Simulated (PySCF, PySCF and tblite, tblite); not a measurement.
# C₄H₅BrO₂: telling isomers apart by computed NMR

Aim: see whether computed shieldings tell isomers of C₄H₅BrO₂ apart.

Programs: PySCF 2.14.0 with density-fitted response routines of our own, and tblite 0.8.0. All values are computed, except where a source is named. Atoms count from 0 throughout.

## 1. The molecule as given

12 atoms, charge 0, multiplicity 1; geometry from: MMFF94s geometry. This is the first candidate.

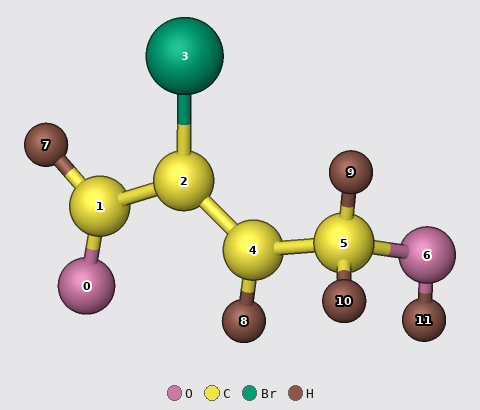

The starting geometry (oxygen pink, carbon yellow, bromine teal, hydrogen brown), atoms numbered.

## 2. GFN2-xTB relaxation, isomer A, conformer 1

Job settings and geometry (Å):

```
{"job": {"xc": "GFN2-xTB", "basis": "xTB", "kind": "relax"}, "charge": 0, "multiplicity": 1}
O      2.283600     1.306000    -1.003200
C      2.246900     0.460500    -0.131000
C      1.006500    -0.141700     0.433000
Br     1.203900    -1.352700     1.813000
C     -0.175500     0.237900    -0.102100
C     -1.546000    -0.214600     0.275200
O     -2.135300    -0.855900    -0.840700
H      3.192300     0.079900     0.328800
H     -0.151200     0.964300    -0.919000
H     -1.555400    -0.916400     1.119100
H     -2.162900     0.643100     0.554800
H     -2.205600    -0.211100    -1.554000
```

Launch:

```
$ OMP_NUM_THREADS=1 python ens_run.py task.json out
```

This one command runs the whole study; its stages follow in the order run.

The program printed:

```text
step      E/eV     max force
  0    -633.00718    1.889
  1    -633.05212    1.113
  2    -633.06828    0.376
  3    -633.07164    0.274
  4    -633.07548    0.178
  5    -633.08171    0.137
  6    -633.08343    0.162
  7    -633.08691    0.157
  8    -633.08878    0.131
  9    -633.09025    0.105
 10    -633.09151    0.095
 11    -633.09303    0.089
 12    -633.09426    0.097
 13    -633.09505    0.088
 14    -633.09568    0.069
 15    -633.09650    0.083
 16    -633.09754    0.092
 17    -633.09857    0.089
 18    -633.09936    0.081
 19    -633.09996    0.070
 20    -633.10053    0.065
 21    -633.10110    0.065
 22    -633.10164    0.080
 23    -633.10222    0.072
 24    -633.10291    0.079
 25    -633.10365    0.074
 26    -633.10439    0.076
 27    -633.10516    0.099
 28    -633.10617    0.104
 29    -633.10771    0.128
 30    -633.10980    0.128
 31    -633.11223    0.144
 32    -633.11465    0.131
 33    -633.11671    0.149
 34    -633.11907    0.178
 35    -633.12215    0.202
 36    -633.12584    0.182
 37    -633.12378    0.488
 38    -633.13067    0.176
 39    -633.13203    0.177
 40    -633.13419    0.093
 41    -633.13511    0.097
 42    -633.13663    0.096
 43    -633.13749    0.087
 44    -633.13848    0.084
 45    -633.13955    0.102
 46    -633.14107    0.114
 47    -633.14264    0.139
 48    -633.14385    0.081
 49    -633.14484    0.093
 50    -633.14580    0.078
 51    -633.14723    0.084
 52    -633.14849    0.100
 53    -633.14980    0.107
 54    -633.15079    0.092
 55    -633.15211    0.094
 56    -633.15323    0.193
 57    -633.15270    0.264
 58    -633.15665    0.207
 59    -633.15830    0.124
 60    -633.15937    0.361
 61    -633.16167    0.057
 62    -633.16213    0.049
 63    -633.16257    0.158
 64    -633.16292    0.091
 65    -633.16346    0.032
 66    -633.16346    0.032
 67    -633.16351    0.026
 68    -633.16363    0.027
 69    -633.16368    0.036
 70    -633.16372    0.029
 71    -633.16378    0.024
 72    -633.16382    0.016
 73    -633.16385    0.017
 74    -633.16388    0.017
 75    -633.16393    0.024
 76    -633.16401    0.028
 77    -633.16409    0.028
 78    -633.16415    0.024
 79    -633.16419    0.016
 80    -633.16422    0.017
 81    -633.16425    0.018
 82    -633.16427    0.014
 83    -633.16429    0.011
 84    -633.16431    0.012
 85    -633.16433    0.014
 86    -633.16434    0.011
 87    -633.16436    0.009
 88    -633.16436    0.006
 89    -633.16437    0.008
 90    -633.16437    0.007
 91    -633.16438    0.005
 92    -633.16438    0.004
 93    -633.16438    0.004
```

Hardware: 1 thread of Intel Xeon Platinum 8488C, shared host.

Relaxing gained 0.157 eV and moved the atoms by 0.63 Å on average (rms).

**GFN2-xTB relaxation, isomer A, conformer 2**

Job settings and geometry (Å):

```
{"job": {"xc": "GFN2-xTB", "basis": "xTB", "kind": "relax"}, "charge": 0, "multiplicity": 1}
O      2.412900     1.617300    -0.207700
C      2.339600     0.432400     0.063200
C      1.085300    -0.302600     0.381000
Br     1.252600    -2.064900     0.918000
C     -0.088200     0.356200     0.244600
C     -1.466400    -0.160700     0.479600
O     -2.195900     0.014200    -0.722200
H      3.264800    -0.182700     0.125600
H     -0.056900     1.391600    -0.097200
H     -1.498000    -1.217000     0.763800
H     -1.945100     0.422600     1.271200
H     -3.103300    -0.307000    -0.542700
```

The program printed:

```text
step      E/eV     max force
  0    -632.96413    1.889
  1    -633.01139    1.378
  2    -633.03061    0.365
  3    -633.03493    0.284
  4    -633.03851    0.179
  5    -633.04456    0.170
  6    -633.04664    0.132
  7    -633.04916    0.104
  8    -633.05038    0.086
  9    -633.05126    0.086
 10    -633.05204    0.085
 11    -633.05322    0.104
 12    -633.05462    0.136
 13    -633.05604    0.155
 14    -633.05737    0.129
 15    -633.05875    0.089
 16    -633.05998    0.084
 17    -633.06091    0.090
 18    -633.06166    0.101
 19    -633.06246    0.086
 20    -633.06348    0.092
 21    -633.06461    0.107
 22    -633.06569    0.099
 23    -633.06671    0.095
 24    -633.06773    0.123
 25    -633.06886    0.120
 26    -633.07013    0.117
 27    -633.07152    0.106
 28    -633.07306    0.112
 29    -633.07468    0.133
 30    -633.07623    0.110
 31    -633.07790    0.116
 32    -633.08003    0.138
 33    -633.08069    0.217
 34    -633.08456    0.224
 35    -633.08688    0.137
 36    -633.09179    0.169
 37    -633.09362    0.174
 38    -633.09778    0.173
 39    -633.09932    0.091
 40    -633.10015    0.152
 41    -633.10113    0.108
 42    -633.10224    0.093
 43    -633.10488    0.097
 44    -633.10605    0.099
 45    -633.10833    0.102
 46    -633.11069    0.117
 47    -633.10978    0.275
 48    -633.11333    0.098
 49    -633.11389    0.071
 50    -633.11493    0.124
 51    -633.11567    0.133
 52    -633.11873    0.155
 53    -633.12041    0.146
 54    -633.12166    0.084
 55    -633.12211    0.056
 56    -633.12240    0.090
 57    -633.12281    0.054
 58    -633.12333    0.035
 59    -633.12333    0.035
 60    -633.12342    0.034
 61    -633.12360    0.041
 62    -633.12378    0.051
 63    -633.12400    0.048
 64    -633.12420    0.039
 65    -633.12444    0.049
 66    -633.12468    0.063
 67    -633.12489    0.062
 68    -633.12506    0.034
 69    -633.12522    0.042
 70    -633.12536    0.037
 71    -633.12549    0.039
 72    -633.12560    0.035
 73    -633.12572    0.035
 74    -633.12585    0.037
 75    -633.12599    0.036
 76    -633.12611    0.031
 77    -633.12620    0.023
 78    -633.12627    0.025
 79    -633.12633    0.024
 80    -633.12639    0.021
 81    -633.12644    0.017
 82    -633.12647    0.015
 83    -633.12648    0.010
 84    -633.12649    0.008
 85    -633.12650    0.005
 86    -633.12650    0.005
 87    -633.12651    0.005
 88    -633.12651    0.005
 89    -633.12651    0.005
 90    -633.12651    0.004
 91    -633.12652    0.004
 92    -633.12652    0.005
 93    -633.12652    0.005
 94    -633.12652    0.005
 95    -633.12653    0.006
 96    -633.12653    0.005
 97    -633.12653    0.004
```

Hardware: 1 thread of Intel Xeon Platinum 8488C, shared host.

Gain 0.162 eV; displacement 0.54 Å root mean square.

**GFN2-xTB relaxation, isomer A, conformer 3**

Job settings and geometry (Å):

```
{"job": {"xc": "GFN2-xTB", "basis": "xTB", "kind": "relax"}, "charge": 0, "multiplicity": 1}
O      3.231000     0.603000     0.744100
C      2.277600     0.181900     0.076200
C      0.875100     0.168700     0.560000
Br     0.512500     0.869100     2.244100
C     -0.060300    -0.329700    -0.272200
C     -1.531900    -0.444300    -0.043800
O     -2.184300     0.245200    -1.098100
H      2.454700    -0.233800    -0.918000
H      0.252500    -0.714600    -1.250600
H     -1.827500    -1.497300    -0.080800
H     -1.874100    -0.038700     0.910600
H     -2.124100     1.189900    -0.897300
```

The program printed:

```text
step      E/eV     max force
  0    -632.87807    3.102
  1    -632.91227    3.564
  2    -632.98480    0.453
  3    -632.99291    0.259
  4    -633.00419    0.244
  5    -633.00874    0.204
  6    -633.01595    0.201
  7    -633.01907    0.181
  8    -633.02284    0.151
  9    -633.02528    0.121
 10    -633.02707    0.116
 11    -633.02848    0.095
 12    -633.02996    0.141
 13    -633.03120    0.160
 14    -633.03224    0.129
 15    -633.03328    0.084
 16    -633.03433    0.091
 17    -633.03528    0.080
 18    -633.03594    0.078
 19    -633.03637    0.072
 20    -633.03679    0.065
 21    -633.03725    0.059
 22    -633.03763    0.048
 23    -633.03790    0.045
 24    -633.03808    0.039
 25    -633.03808    0.039
 26    -633.03815    0.029
 27    -633.03829    0.040
 28    -633.03835    0.035
 29    -633.03847    0.045
 30    -633.03874    0.056
 31    -633.03894    0.060
 32    -633.03935    0.052
 33    -633.03980    0.065
 34    -633.04031    0.067
 35    -633.04084    0.086
 36    -633.04151    0.103
 37    -633.04245    0.096
 38    -633.04364    0.109
 39    -633.04488    0.117
 40    -633.04607    0.114
 41    -633.04730    0.101
 42    -633.04841    0.085
 43    -633.04934    0.077
 44    -633.05032    0.081
 45    -633.05136    0.131
 46    -633.05255    0.112
 47    -633.05384    0.088
 48    -633.05567    0.116
 49    -633.05733    0.172
 50    -633.06114    0.253
 51    -633.06470    0.249
 52    -633.06718    0.241
 53    -633.06921    0.160
 54    -633.07037    0.078
 55    -633.07138    0.132
 56    -633.07222    0.118
 57    -633.07326    0.053
 58    -633.07360    0.060
 59    -633.07401    0.062
 60    -633.07445    0.067
 61    -633.07504    0.075
 62    -633.07565    0.085
 63    -633.07627    0.062
 64    -633.07665    0.049
 65    -633.07703    0.044
 66    -633.07731    0.063
 67    -633.07762    0.053
 68    -633.07796    0.055
 69    -633.07835    0.046
 70    -633.07862    0.032
 71    -633.07876    0.029
 72    -633.07883    0.027
 73    -633.07891    0.025
 74    -633.07903    0.047
 75    -633.07916    0.053
 76    -633.07928    0.034
 77    -633.07936    0.019
 78    -633.07941    0.016
 79    -633.07944    0.016
 80    -633.07945    0.011
 81    -633.07947    0.009
 82    -633.07948    0.009
 83    -633.07949    0.015
 84    -633.07951    0.015
 85    -633.07952    0.013
 86    -633.07953    0.012
 87    -633.07954    0.011
 88    -633.07956    0.014
 89    -633.07957    0.013
 90    -633.07959    0.010
 91    -633.07960    0.010
 92    -633.07960    0.007
 93    -633.07961    0.011
 94    -633.07962    0.007
 95    -633.07962    0.006
 96    -633.07963    0.008
 97    -633.07963    0.008
 98    -633.07964    0.004
 99    -633.07964    0.001
```

Gain 0.202 eV; displacement 0.53 Å root mean square.

## 3. Shieldings, isomer A, conformer 1: wB97X-D/pcSseg-1 in dichloromethane

Job settings and geometry (Å):

```
{"job": {"xc": "wB97X-D", "basis": "pcSseg-1", "solvent": "dichloromethane", "kind": "nmr", "pop": true}, "charge": 0, "multiplicity": 1}
O      2.444039     0.972780    -1.172796
C      2.281616     0.511678    -0.074785
C      0.988675     0.025917     0.420306
Br     0.978598    -0.606489     2.213256
C     -0.123282     0.017581    -0.321854
C     -1.461798    -0.459356     0.128539
O     -2.457317    -0.374126    -0.849515
H      3.105791     0.419857     0.654519
H     -0.041994     0.383792    -1.338382
H     -1.399892    -1.520934     0.398532
H     -1.749734     0.086211     1.044221
H     -2.563503     0.542403    -1.128068
```

The program printed:

```text
coarse grid: 50776 points
cycle   1  E = -2879.4560664765  dE =  4.843e-02  |g| = 1.193e+00  |ddm| = 3.327e+00
cycle   2  E = -2879.2908271549  dE =  1.652e-01  |g| = 1.460e+00  |ddm| = 2.358e+00
cycle   3  E = -2879.6539623807  dE = -3.631e-01  |g| = 2.100e-01  |ddm| = 1.590e+00
cycle   4  E = -2879.6604364949  dE = -6.474e-03  |g| = 7.491e-02  |ddm| = 1.734e-01
cycle   5  E = -2879.6612859160  dE = -8.494e-04  |g| = 1.599e-02  |ddm| = 6.372e-02
cycle   6  E = -2879.6613493419  dE = -6.343e-05  |g| = 5.634e-03  |ddm| = 2.300e-02
cycle   7  E = -2879.6613597034  dE = -1.036e-05  |g| = 1.678e-03  |ddm| = 1.163e-02
cycle   8  E = -2879.6613611859  dE = -1.482e-06  |g| = 4.670e-04  |ddm| = 5.599e-03
final grid: 107184 points
cycle   9  E = -2879.6610887308  dE = -1.875e-06  |g| = 8.093e-04  |ddm| = 3.423e-03
cycle  10  E = -2879.6610888074  dE = -7.658e-08  |g| = 5.853e-04  |ddm| = 1.106e-03
cycle  11  E = -2879.6610888837  dE = -7.630e-08  |g| = 1.315e-04  |ddm| = 4.903e-04
cycle  12  E = -2879.6610888891  dE = -5.373e-09  |g| = 4.392e-05  |ddm| = 1.930e-04
cycle  13  E = -2879.6610888904  dE = -1.328e-09  |g| = 1.779e-05  |ddm| = 1.004e-04
cycle  14  E = -2879.6610888906  dE = -2.401e-10  |g| = 8.448e-06  |ddm| = 4.478e-05
converged SCF energy = -2879.6610888906

GIAO shielding tensors (ppm)
atom      isotropic    diamagn.    paramagn.     s11        s22        s33       span
  0 O     -276.819     403.333    -680.151   -826.936   -363.183    359.663   1186.600
  1 C      -10.373     241.316    -251.689    -90.786    -18.893     78.562    169.348
  2 C       51.262     259.190    -207.928    -47.207     95.795    105.197    152.403
  3 Br    2152.051    3122.916    -970.865   1638.655   2011.691   2805.808   1167.154
  4 C       21.734     255.364    -233.630    -81.318      5.243    141.276    222.594
  5 C      118.456     243.211    -124.756     94.421    106.355    154.591     60.169
  6 O      316.441     387.649     -71.208    284.752    313.052    351.518     66.766
  7 H       22.478      26.557      -4.079     19.046     21.380     27.009      7.963
  8 H       23.696      32.806      -9.111     21.920     22.108     27.059      5.139
  9 H       26.890      28.184      -1.294     21.175     28.143     31.352     10.176
 10 H       26.712      28.853      -2.140     20.450     27.742     31.944     11.494
 11 H       30.063      31.006      -0.942     21.435     26.737     42.018     20.583
```

Run time: 28 s. Hardware: 1 thread of Intel Xeon Platinum 8488C, shared host; peak memory 0.83 GiB.

This run: HOMO -9.38 eV, LUMO -0.37 eV; dipole 2.14 D.

## 4. Single-point energy, isomer A, conformer 1: B3LYP/def2-SVP in dichloromethane

Changed since step 3:

```diff
@@ -1,2 +1,2 @@
-{"job": {"xc": "wB97X-D", "basis": "pcSseg-1", "solvent": "dichloromethane", "kind": "nmr", "pop": true}, "charge": 0, "multiplicity": 1}
+{"job": {"xc": "B3LYP", "basis": "def2-SVP", "solvent": "dichloromethane", "kind": "sp"}, "charge": 0, "multiplicity": 1}
 O      2.444039     0.972780    -1.172796
```

The program printed:

```text
coarse grid: 50776 points
cycle   1  E = -2879.3053670868  dE = -2.114e-02  |g| = 9.764e-01  |ddm| = 3.917e+00
cycle   2  E = -2878.7268226749  dE =  5.785e-01  |g| = 1.935e+00  |ddm| = 4.093e+00
cycle   3  E = -2879.4752803189  dE = -7.485e-01  |g| = 2.504e-01  |ddm| = 3.188e+00
cycle   4  E = -2879.4865295007  dE = -1.125e-02  |g| = 9.839e-02  |ddm| = 3.493e-01
cycle   5  E = -2879.4882742685  dE = -1.745e-03  |g| = 1.553e-02  |ddm| = 1.061e-01
cycle   6  E = -2879.4883212188  dE = -4.695e-05  |g| = 6.759e-03  |ddm| = 2.292e-02
cycle   7  E = -2879.4883315813  dE = -1.036e-05  |g| = 2.357e-03  |ddm| = 8.518e-03
cycle   8  E = -2879.4883328098  dE = -1.229e-06  |g| = 7.105e-04  |ddm| = 2.923e-03
final grid: 107184 points
cycle   9  E = -2879.4882746158  dE =  2.953e-07  |g| = 1.406e-03  |ddm| = 3.018e-03
cycle  10  E = -2879.4882731713  dE =  1.445e-06  |g| = 2.965e-03  |ddm| = 4.403e-03
cycle  11  E = -2879.4882750550  dE = -1.884e-06  |g| = 1.628e-04  |ddm| = 3.004e-03
cycle  12  E = -2879.4882750613  dE = -6.321e-09  |g| = 2.589e-05  |ddm| = 1.829e-04
cycle  13  E = -2879.4882750615  dE = -1.237e-10  |g| = 6.501e-06  |ddm| = 2.886e-05
converged SCF energy = -2879.4882750615
```

Run time: 7.5 s. Hardware: 1 thread of Intel Xeon Platinum 8488C, shared host; peak memory 0.65 GiB.

Key values: HOMO -7.15 eV, LUMO -2.15 eV; dipole 2.03 D.

## 5. Shieldings, isomer A, conformer 2: wB97X-D/pcSseg-1 in dichloromethane

Job settings and geometry (Å):

```
{"job": {"xc": "wB97X-D", "basis": "pcSseg-1", "solvent": "dichloromethane", "kind": "nmr", "pop": false}, "charge": 0, "multiplicity": 1}
O      2.485277     1.473433    -0.505057
C      2.366388     0.467341     0.140740
C      1.077894    -0.168707     0.433222
Br     1.169149    -1.755836     1.478338
C     -0.097251     0.306990     0.012452
C     -1.422264    -0.307101     0.287626
O     -2.426805     0.473145    -0.304480
H      3.235193    -0.063546     0.570053
H     -0.105614     1.213404    -0.578456
H     -1.429540    -1.337519    -0.108163
H     -1.564006    -0.382131     1.379684
H     -3.287223     0.079840    -0.128743
```

The program printed:

```text
coarse grid: 50776 points
cycle   1  E = -2879.4560475040  dE =  4.836e-02  |g| = 1.192e+00  |ddm| = 3.335e+00
cycle   2  E = -2879.2936662132  dE =  1.624e-01  |g| = 1.455e+00  |ddm| = 2.284e+00
cycle   3  E = -2879.6532597566  dE = -3.596e-01  |g| = 2.106e-01  |ddm| = 1.544e+00
cycle   4  E = -2879.6597729743  dE = -6.513e-03  |g| = 7.552e-02  |ddm| = 1.767e-01
cycle   5  E = -2879.6606456900  dE = -8.727e-04  |g| = 1.553e-02  |ddm| = 6.262e-02
cycle   6  E = -2879.6607074058  dE = -6.172e-05  |g| = 5.456e-03  |ddm| = 2.236e-02
cycle   7  E = -2879.6607174773  dE = -1.007e-05  |g| = 1.580e-03  |ddm| = 1.176e-02
cycle   8  E = -2879.6607189402  dE = -1.463e-06  |g| = 3.825e-04  |ddm| = 5.687e-03
final grid: 107184 points
cycle   9  E = -2879.6606219954  dE = -1.548e-06  |g| = 7.608e-04  |ddm| = 3.718e-03
cycle  10  E = -2879.6606220683  dE = -7.292e-08  |g| = 5.585e-04  |ddm| = 1.181e-03
cycle  11  E = -2879.6606221372  dE = -6.888e-08  |g| = 1.257e-04  |ddm| = 4.378e-04
cycle  12  E = -2879.6606221423  dE = -5.151e-09  |g| = 4.364e-05  |ddm| = 2.146e-04
cycle  13  E = -2879.6606221437  dE = -1.337e-09  |g| = 1.654e-05  |ddm| = 1.166e-04
cycle  14  E = -2879.6606221438  dE = -1.910e-10  |g| = 8.469e-06  |ddm| = 5.036e-05
converged SCF energy = -2879.6606221438

GIAO shielding tensors (ppm)
atom      isotropic    diamagn.    paramagn.     s11        s22        s33       span
  0 O     -278.402     403.251    -681.653   -830.473   -362.841    358.107   1188.581
  1 C      -10.180     240.605    -250.785    -90.735    -18.055     78.250    168.985
  2 C       51.256     258.388    -207.132    -46.313     96.861    103.222    149.535
  3 Br    2148.416    3122.741    -974.324   1646.626   1991.336   2807.286   1160.660
  4 C       23.631     253.351    -229.720    -80.064      5.414    145.543    225.607
  5 C      117.820     242.577    -124.758     99.338     99.896    154.224     54.886
  6 O      321.108     386.521     -65.412    270.911    299.770    392.644    121.733
  7 H       22.437      26.252      -3.815     18.919     21.357     27.036      8.117
  8 H       23.655      31.856      -8.201     21.872     21.952     27.140      5.268
  9 H       26.686      28.847      -2.161     20.637     27.790     31.630     10.993
 10 H       26.684      28.583      -1.899     20.613     27.719     31.720     11.107
 11 H       30.124      28.592       1.532     20.043     26.329     44.000     23.957
```

It took 25 s on 1 thread of Intel Xeon Platinum 8488C, shared host; peak memory 0.96 GiB.

This run: HOMO -9.32 eV, LUMO -0.33 eV; dipole 4.34 D.

## 6. Single-point energy, isomer A, conformer 2: B3LYP/def2-SVP in dichloromethane

Changed since step 5:

```diff
@@ -1,2 +1,2 @@
-{"job": {"xc": "wB97X-D", "basis": "pcSseg-1", "solvent": "dichloromethane", "kind": "nmr", "pop": false}, "charge": 0, "multiplicity": 1}
+{"job": {"xc": "B3LYP", "basis": "def2-SVP", "solvent": "dichloromethane", "kind": "sp"}, "charge": 0, "multiplicity": 1}
 O      2.485277     1.473433    -0.505057
```

The program printed:

```text
coarse grid: 50776 points
cycle   1  E = -2879.3047785630  dE = -2.008e-02  |g| = 9.772e-01  |ddm| = 3.914e+00
cycle   2  E = -2878.7280503911  dE =  5.767e-01  |g| = 1.933e+00  |ddm| = 3.924e+00
cycle   3  E = -2879.4748172216  dE = -7.468e-01  |g| = 2.514e-01  |ddm| = 3.066e+00
cycle   4  E = -2879.4860576796  dE = -1.124e-02  |g| = 9.924e-02  |ddm| = 3.520e-01
cycle   5  E = -2879.4878572459  dE = -1.800e-03  |g| = 1.389e-02  |ddm| = 1.001e-01
cycle   6  E = -2879.4878980317  dE = -4.079e-05  |g| = 5.376e-03  |ddm| = 1.939e-02
cycle   7  E = -2879.4879037695  dE = -5.738e-06  |g| = 1.924e-03  |ddm| = 6.282e-03
final grid: 107184 points
cycle   8  E = -2879.4879098316  dE =  2.163e-06  |g| = 3.595e-03  |ddm| = 7.295e-03
cycle   9  E = -2879.4879013974  dE =  8.434e-06  |g| = 7.045e-03  |ddm| = 1.174e-02
cycle  10  E = -2879.4879128989  dE = -1.150e-05  |g| = 4.269e-04  |ddm| = 7.782e-03
cycle  11  E = -2879.4879129364  dE = -3.751e-08  |g| = 6.946e-05  |ddm| = 4.273e-04
cycle  12  E = -2879.4879129374  dE = -9.741e-10  |g| = 1.219e-05  |ddm| = 7.609e-05
converged SCF energy = -2879.4879129374
```

Wall time 7.2 s (1 thread of Intel Xeon Platinum 8488C, shared host); peak memory 0.65 GiB.

Key values: HOMO -7.07 eV, LUMO -2.12 eV; dipole 4.14 D.

(Part 1 of 4 ends here.)
